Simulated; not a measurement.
Consider GaSb (slab).

The calculation's input:

```
crystal:
  lattice:
    - [4.3491655207, 0.0, 0.0]
    - [-2.1745827604, 3.7664878262, 0.0]
    - [0.0, 0.0, 18.9102906451]
  atoms:
    - { symbol: Ga, position: [0.3333333333, 0.6666666667, 0.2752546442] }
    - { symbol: Sb, position: [0.6666666667, 0.3333333333, 0.2379656709] }
    - { symbol: Ga, position: [1.4444444444, -0.4444444444, 0.5610855404] }
    - { symbol: Sb, position: [1.1111111111, -0.1111111111, 0.5237965671] }
basis:
  ecutwfc: 420
kpoints:
  mp_grid: { grid: [6, 6, 1] }
hamiltonian:
  xc: pbe
  pseudopotentials: { kind: paw, paw: { folder: soft_1 } }
  dispersion: d3bj
scf:
  occupations: { method: gaussian, width: 0.05 }
output:
  forces: true
  eigenvalues: true
  write_density: true
  write_potential: true
  elf: true
  volumetric_format: npy
efield:
  axis: 3
  dipole_correction: true
  ramp_width: 0.04
```

Run with:

```sh
dft run input.yaml --threads 1 --pin off --max-ram 3072MiB --backend cpu --events-out ev --progress --plain --runs-dir out
```

A point of a scan over the structure, not its minimum; PAW files of the earlier set (soft_1).

Method: DFT PBE+D3(BJ), scalar-relativistic, plane waves, PAW.

**Predict the valence pseudo-density and electron localisation function between the atoms.**

Ga–Sb (2.61 Å): ρ at the midpoint is about 0.44 e/Å³; the ELF peaks at about 0.70 between the atoms.

**Metal or insulator at this level of theory?**

It is gapped, with a Kohn–Sham gap of 0.42 eV on the k-point mesh (the band edges may lie off the mesh, which would make the gap smaller).

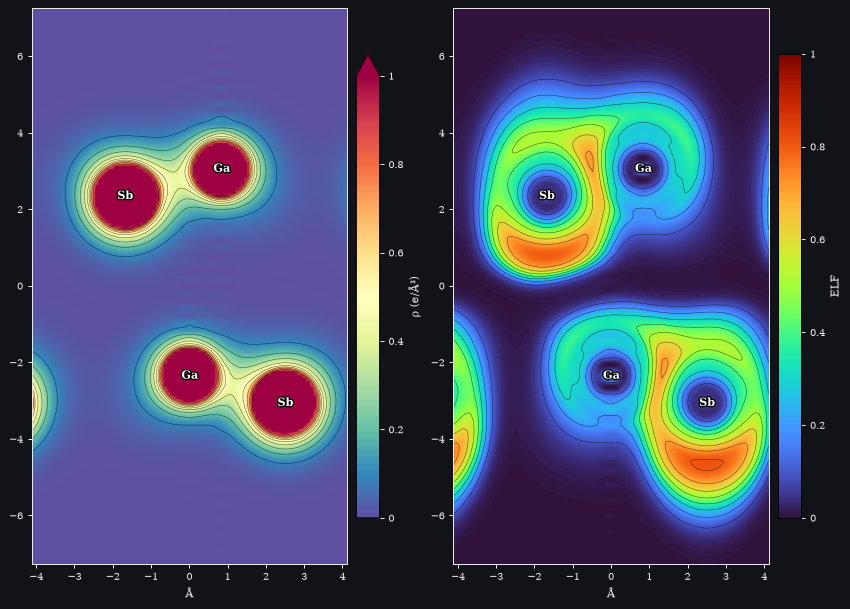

Computed valence pseudo-density and electron localisation function on the (110) plane of the calculation cell, a cut from vacuum to vacuum, in this order. 

Time and hardware: the PBE+D3(BJ) single point behind this (4 atoms in its input) needed 19 s on one thread of Arm Neoverse V1, with a peak memory of 0.47 GiB. The host was shared, so the time is rough. The program was a development build.
